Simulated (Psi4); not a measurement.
# CH6N+ (methanamine, conjugate acid) at FNO-CCSD(T)/6-31G(d) (spherical functions, occ tolerance 1e-06, sweep point 6)

Aim: the energy change on altering one bond length of CH6N+ (methanamine, conjugate acid) at FNO-CCSD(T)/6-31G* (spherical functions, occ tolerance 1e-06, sweep point 6), from 2 runs. 

Program for the calculation: Psi4 1.11.

4 further runs of the same task are left out: 3 that didn't finish, 1 set aside as unsound or not needed.

### 1 Starting point

CH6N+: 8 atoms, total charge +1, spin state singlet. SMILES: `C[NH3+]`. Geometry: relaxed at PBE0-D4/def2-TZVP.

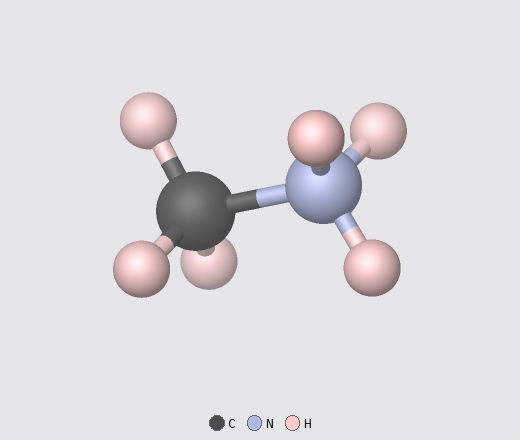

The structure, seen from a chosen angle (carbon dark grey, nitrogen light blue, hydrogen pink).

### 2 A single-point energy at FNO-CCSD(T)/6-31G(d) (spherical functions, occ tolerance 1e-06, sweep point 6)

Input file ch6n.dat:

```
memory 1600 mb

molecule {
  1 1
  C     -0.225100     0.293000    -0.663400
  N      0.218700    -0.284600     0.644500
  H     -0.041000    -0.440800    -1.444600
  H     -1.286800     0.519400    -0.597800
  H      0.345600     1.199300    -0.851500
  H      0.065500     0.371300     1.413900
  H      1.214900    -0.515300     0.632300
  H     -0.291800    -1.142300     0.866700
  symmetry c1
}

set {
  basis                6-31G*
  puream               true
  scf_type             pk
  dft_radial_points    99
  dft_spherical_points 590
  num_frozen_docc      2
  occ_tolerance        1e-06
}

e_tot, wfn = energy('fno-ccsd(t)', return_wfn=True)
```

On the command line:

```sh
$ psi4 -n 1 ch6n.dat ch6n.out
```

ch6n.out:

```text
[...]
  Running in c1 symmetry.
[...]
  Nuclear repulsion =   47.967518291850354
[...]
  Multiplicity = 1
[...]
  Nalpha       = 9
  Nbeta        = 9
[...]
    Number of basis functions: 40
[...]
   @RHF iter   1:   -95.52430977403090   -1.11765e-01   6.31492e-03 ADIIS/DIIS
[...]
   @RHF iter  10:   -95.57182850841625   -8.10019e-13   3.17033e-09 DIIS
[...]
    Orbital Energies [Eh]
    ---------------------
    Doubly Occupied:
       1A    -15.914812     2A    -11.489681     3A     -1.534477
       4A     -1.179997     5A     -0.993218     6A     -0.993185
       7A     -0.872002     8A     -0.783595     9A     -0.783534
[...]
  @RHF Final Energy:   -95.57182850841625
   => Energetics <=
    Nuclear Repulsion Energy =             47.9675182918503538
    One-Electron Energy =                -217.9896910766842666
    Two-Electron Energy =                  74.4503442764176668
    Total Energy =                        -95.5718285084162460
[...]
 Multipole Moments:
 ------------------------------------------------------------------------------------
     Multipole            Electronic (a.u.)      Nuclear  (a.u.)        Total (a.u.)
 ------------------------------------------------------------------------------------
 L = 1.  Multiply by 2.5417464519 to convert [e a0] to [Debye]
 Dipole X            :          0.3193001           -0.0591378            0.2601623
 Dipole Y            :         -0.4152628            0.0767526           -0.3385102
 Dipole Z            :          0.9405800           -0.1740875            0.7664924
 Magnitude           :                                                    0.8773735
[...]
      * MP2 total energy:                    -95.864323792042
[...]
      * MP2 total energy:                    -95.864323792042
[...]
      * MP3 total energy:                    -95.888566368798
[...]
      * CCSD total energy:                   -95.894750490474
[...]
      * CCSD(T) total energy                 -95.900831067576
[...]
```

It took 3.9 s on 1 thread of AMD EPYC 7R43 (Zen 3), shared host; peak memory 0.2 GiB.

### 3 The distorted shape

Input file input.inp:

```
memory 1.6 GB

molecule system {
  1 1
  C     -0.313869     0.408532    -0.925007
  N      0.218700    -0.284600     0.644500
  H     -0.129769    -0.325268    -1.706207
  H     -1.375569     0.634932    -0.859407
  H      0.256831     1.314832    -1.113107
  H      0.065500     0.371300     1.413900
  H      1.214900    -0.515300     0.632300
  H     -0.291800    -1.142300     0.866700
  symmetry c1
}

set {
  puream true
  scf_type pk
  dft_radial_points 99
  dft_spherical_points 590
  num_frozen_docc 2
  occ_tolerance 1e-06
}

energy("fno-ccsd(t)/6-31G*")
```

On the command line:

```sh
$ psi4 -n 1 input.inp input.out
```

input.out:

```text
[...]
  Running in c1 symmetry.
[...]
  Nuclear repulsion =   44.214096309695343
[...]
  Multiplicity = 1
[...]
  Nalpha       = 9
  Nbeta        = 9
[...]
    Number of basis functions: 40
[...]
   @RHF iter   1:   -95.49938315718335   -5.16147e-01   5.92538e-03 ADIIS/DIIS
[...]
   @RHF iter  10:   -95.54466019210034   -4.68958e-12   8.83983e-09 DIIS
[...]
    Orbital Energies [Eh]
    ---------------------
    Doubly Occupied:
       1A    -15.893556     2A    -11.523576     3A     -1.470790
       4A     -1.172084     5A     -0.950048     6A     -0.950015
       7A     -0.803272     8A     -0.803106     9A     -0.803044
[...]
  @RHF Final Energy:   -95.54466019210034
   => Energetics <=
    Nuclear Repulsion Energy =             44.2140963096953428
    One-Electron Energy =                -210.7785270057602816
    Two-Electron Energy =                  71.0197705039645939
    Total Energy =                        -95.5446601921003378
[...]
 Multipole Moments:
 ------------------------------------------------------------------------------------
     Multipole            Electronic (a.u.)      Nuclear  (a.u.)        Total (a.u.)
 ------------------------------------------------------------------------------------
 L = 1.  Multiply by 2.5417464519 to convert [e a0] to [Debye]
 Dipole X            :          0.2419153           -0.0748617            0.1670536
 Dipole Y            :         -0.3145759            0.0972171           -0.2173588
 Dipole Z            :          0.7125687           -0.2204266            0.4921421
 Magnitude           :                                                    0.5633433
[...]
      * MP2 total energy:                    -95.837873042671
[...]
      * MP2 total energy:                    -95.837873042671
[...]
      * MP3 total energy:                    -95.862151936390
[...]
      * CCSD total energy:                   -95.869542057270
[...]
      * CCSD(T) total energy                 -95.876501181257
[...]
```

It took 3.9 s on 1 thread of AMD EPYC 7R43 (Zen 3), shared host; peak memory 0.2 GiB.

### 4 Results

At FNO-CCSD(T)/6-31G* (spherical functions, occ tolerance 1e-06, sweep point 6), 2 core orbitals frozen:

```
                                                         quantity         value
                                        first shape: total energy  -95.90083 Eh
                 first shape: HOMO energy (Hartree–Fock orbitals)     -21.32 eV
                 first shape: LUMO energy (Hartree–Fock orbitals)      -1.14 eV
               first shape: HOMO–LUMO gap (Hartree–Fock orbitals)      20.18 eV
         first shape: correlation energy (2 core orbitals frozen)    -329.0 mEh
                                      first shape: (T) correction     -6.08 mEh
                                       first shape: T1 diagnostic         0.007
                                    distorted shape: total energy  -95.87650 Eh
             distorted shape: HOMO energy (Hartree–Fock orbitals)     -21.85 eV
             distorted shape: LUMO energy (Hartree–Fock orbitals)      -1.50 eV
           distorted shape: HOMO–LUMO gap (Hartree–Fock orbitals)      20.36 eV
     distorted shape: correlation energy (2 core orbitals frozen)    -331.8 mEh
                                  distorted shape: (T) correction     -6.96 mEh
                                   distorted shape: T1 diagnostic         0.010
energy change with the C1–N2 bond stretched from 1.497 to 1.797 Å      0.662 eV
```

With the C1–N2 bond stretched from 1.497 to 1.797 Å the energy rises by 0.66 eV (63.9 kJ/mol). The first shape isn't relaxed at this level, so the change isn't measured from a minimum. The triples (first shape) make up 1.8 % of the correlation energy. The triples (distorted shape) make up 2.1 % of the correlation energy.
